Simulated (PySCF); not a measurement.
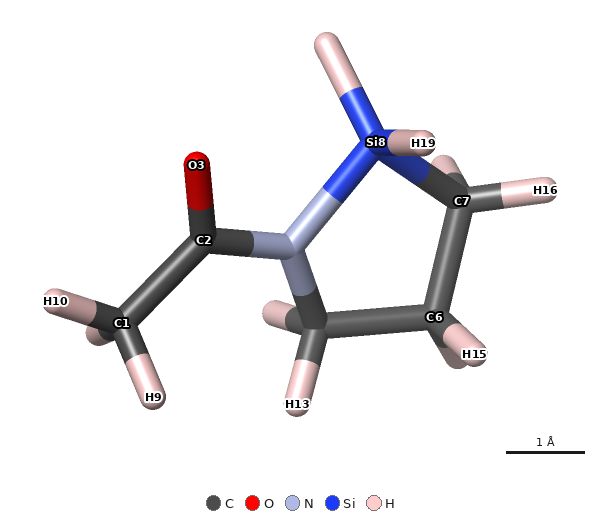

The input geometry (stick view, seen at a tilt; atoms are numbered from 1 in the order of the input). Bond lengths as drawn: C–C 1.51 to 1.53 Å, C–H 1.09 to 1.10 Å, C–N 1.34 to 1.44 Å, C–O 1.22 Å, C–Si 1.91 Å, H–Si 1.46 Å and N–Si 1.76 Å.

## Excited-state calculation of C5H11NOSi

- system: C5H11NOSi, SMILES CC(=O)N1CCC[SiH2]1
- method: TDDFT PBE0/def2-SVPD, vertical, gas phase, core orbitals frozen in the response (PySCF 2.14.0)

The geometry comes from this level: GFN2-xTB.

## Log
```
coarse grid: 16024 points
cycle   1  E = -615.6270150435  dE =  1.111e+00  |g| = 8.206e-01  |ddm| = 6.810e+00
cycle   2  E = -615.1924089687  dE =  4.346e-01  |g| = 1.674e+00  |ddm| = 4.313e+00
cycle   3  E = -615.7583975496  dE = -5.660e-01  |g| = 2.423e-01  |ddm| = 3.374e+00
cycle   4  E = -615.7704065013  dE = -1.201e-02  |g| = 8.544e-02  |ddm| = 4.353e-01
cycle   5  E = -615.7718993140  dE = -1.493e-03  |g| = 2.518e-02  |ddm| = 1.782e-01
cycle   6  E = -615.7720423963  dE = -1.431e-04  |g| = 5.041e-03  |ddm| = 5.086e-02
cycle   7  E = -615.7720478130  dE = -5.417e-06  |g| = 1.279e-03  |ddm| = 1.068e-02
final grid: 149264 points
cycle   8  E = -615.8573250009  dE = -3.407e-05  |g| = 1.289e-02  |ddm| = 1.523e-01
cycle   9  E = -615.8572361807  dE =  8.882e-05  |g| = 2.436e-02  |ddm| = 4.435e-02
cycle  10  E = -615.8573602637  dE = -1.241e-04  |g| = 2.959e-03  |ddm| = 3.090e-02
cycle  11  E = -615.8573621839  dE = -1.920e-06  |g| = 2.694e-04  |ddm| = 4.598e-03
cycle  12  E = -615.8573622009  dE = -1.697e-08  |g| = 1.107e-04  |ddm| = 9.807e-04
cycle  13  E = -615.8573622038  dE = -2.977e-09  |g| = 3.264e-05  |ddm| = 2.817e-04
cycle  14  E = -615.8573622041  dE = -2.788e-10  |g| = 5.105e-06  |ddm| = 8.338e-05
```

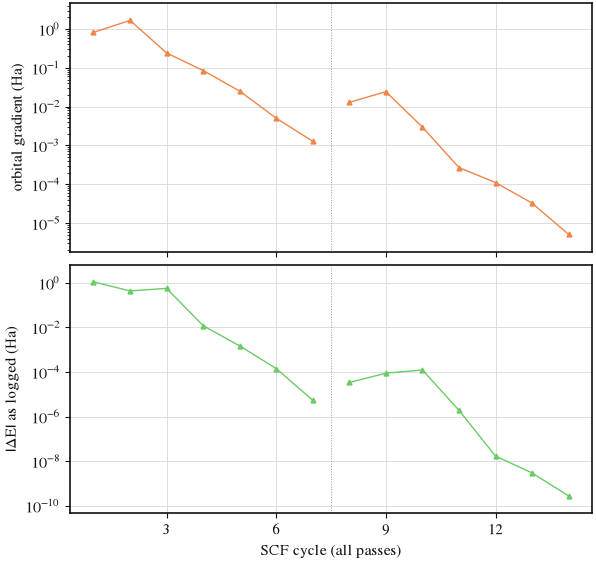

Convergence of the self-consistent field: orbital gradient and size of the energy change against the SCF cycle. The dotted line marks the change from a coarse to the final integration grid. The first 7 cycles use a coarse grid, the final grid takes over at cycle 8, and the field converges after 14 cycles in all.

```
converged SCF energy = -615.8573622041

Static polarisability (au): isotropic 92.304, principal 73.376 96.830 106.706

Singlet excitations
state   eV       nm        f      main configurations
  1   5.6999    217.5   0.00053   H-1->L+1 0.66, H-1->L 0.21
  2   6.4100    193.4   0.02118   H->L 0.86
  3   6.6174    187.4   0.07000   H->L+1 0.61, H->L+2 0.10, H-1->L+2 0.09
  4   6.7383    184.0   0.00920   H-1->L 0.66, H-1->L+1 0.22
  5   6.8176    181.9   0.01050   H->L+2 0.76, H-1->L+2 0.09
  6   7.2204    171.7   0.16863   H-1->L+2 0.67, H->L+1 0.11

Triplet excitations (Tamm-Dancoff, eV): 5.1575 5.2368
```

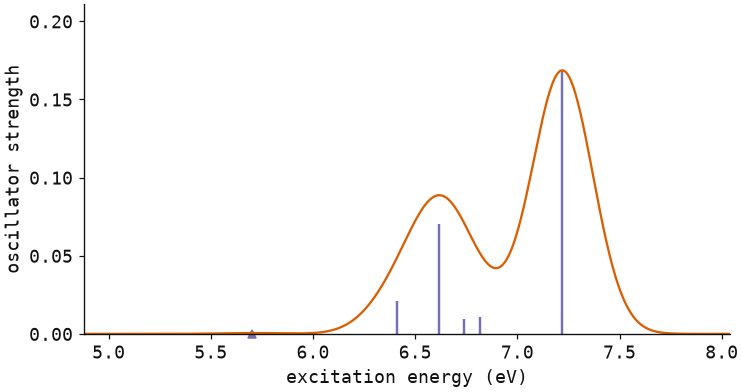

Computed excitations as sticks (degenerate states added up, dark ones marked on the axis), with a Gaussian envelope of 0.35 eV full width at half maximum, scaled to the tallest. Of the 6 states the lowest lies at 5.70 eV (f = 0.001); the strongest line is at 7.22 eV, or 172 nm (f = 0.169).

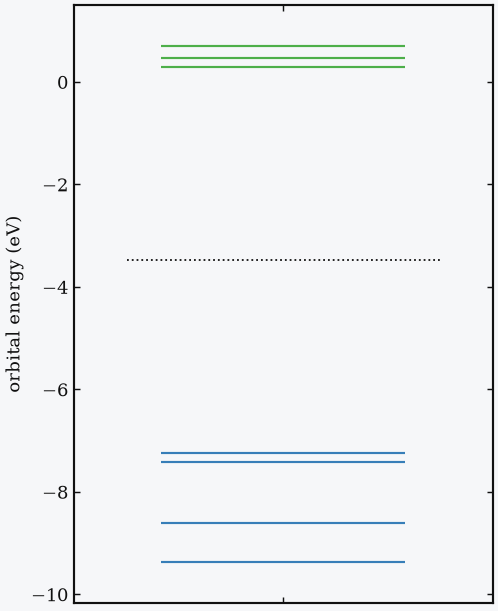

Orbital energies near the frontier; the dotted line parts filled from empty levels, and levels within 0.02 eV of each other stand side by side. Highest filled −7.25 eV, lowest empty 0.30 eV, 7.55 eV apart.

The run was set up as follows.

## The input
```
{"job": {"kind": "uv", "xc": "PBE0", "basis": "def2-SVPD", "nstates": 6, "ntriplets": 2}, "charge": 0, "multiplicity": 1}
C      2.701696    -0.458615    -0.256420
C      1.652905     0.464832     0.305146
O      1.907172     1.458195     0.970262
N      0.359883     0.199551     0.074099
C     -0.214903    -0.898737    -0.661339
C     -1.649800    -0.484916    -0.994148
C     -2.222947     0.258866     0.214260
Si    -0.758099     1.309949     0.847666
H      2.688637    -0.416274    -1.344310
H      3.679971    -0.150892     0.101516
H      2.501269    -1.482635     0.052283
H     -0.211653    -1.804971    -0.041743
H      0.357402    -1.104290    -1.570718
H     -2.247677    -1.356124    -1.266359
H     -1.626670     0.192428    -1.849734
H     -3.102165     0.831405    -0.068641
H     -2.541350    -0.458000     0.971439
H     -0.611813     1.282596     2.295945
H     -0.671662     2.626885     0.228497
```

The first line tells a small driver script what to run in PySCF; the rest is the geometry in Å.

Command:
```bash
OMP_NUM_THREADS=1 python <driver script> task.json out
```

## Results in brief

```json
{"quantity": "outcome", "value": "converged"}
{"quantity": "total energy", "value": "−615.857362 hartree"}
{"quantity": "HOMO", "value": "−7.25 eV"}
{"quantity": "LUMO", "value": "0.30 eV"}
{"quantity": "dipole moment", "value": "3.89 D"}
{"quantity": "mean polarisability", "value": "92.30 a.u."}
{"quantity": "lowest singlet excitation", "value": "5.70 eV"}
{"quantity": "hardware", "value": "1 CPU thread, shared host"}
{"quantity": "wall time", "value": "60 s"}
{"quantity": "peak memory", "value": "1 GiB"}
```

Hardware used: one thread of Intel Xeon Platinum 8259CL. The machine was shared with other jobs.
